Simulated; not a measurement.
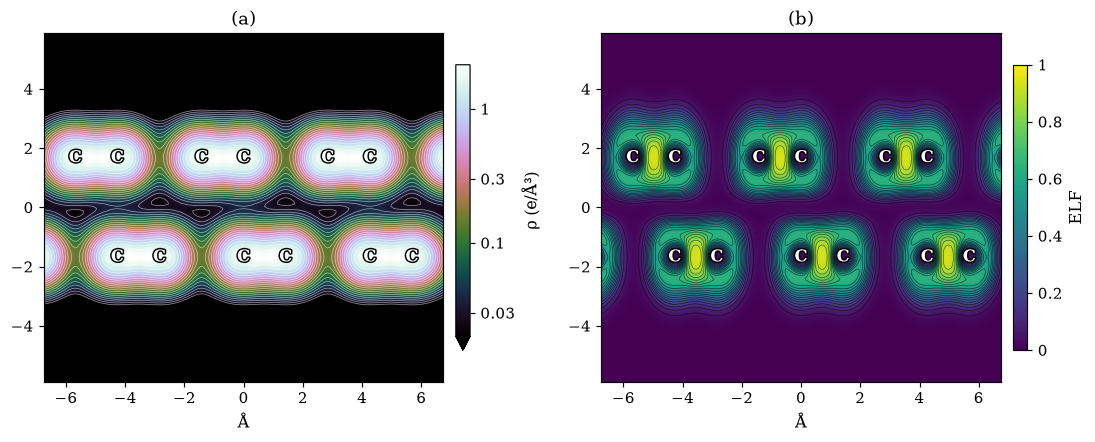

C. (a) valence pseudo-density; (b) ELF on the (11̄0) plane of the calculation cell, a cut from vacuum to vacuum.

The calculation used an electronic-structure code, DFT r2SCAN, scalar-relativistic, plane waves, PAW.

Core electrons are frozen (PAW), and the valence fields are smoothed inside the atomic spheres.

Question: Read the bonding off the picture.

Answer: Atoms in the plane: C.
C–C (1.42 Å): the density is about 2.1 e/Å³ at the midpoint; the ELF peaks at about 0.95 between the atoms: localised, covalent bonding.
The density dies away to nearly zero in the vacuum.

Run time: the r2SCAN single point behind this (36 atoms in its input) took 5.9 min of wall time on 8 threads of Arm Neoverse V2, with a peak memory of 6.5 GiB. The host was shared, so the time is rough. The program was a development build.
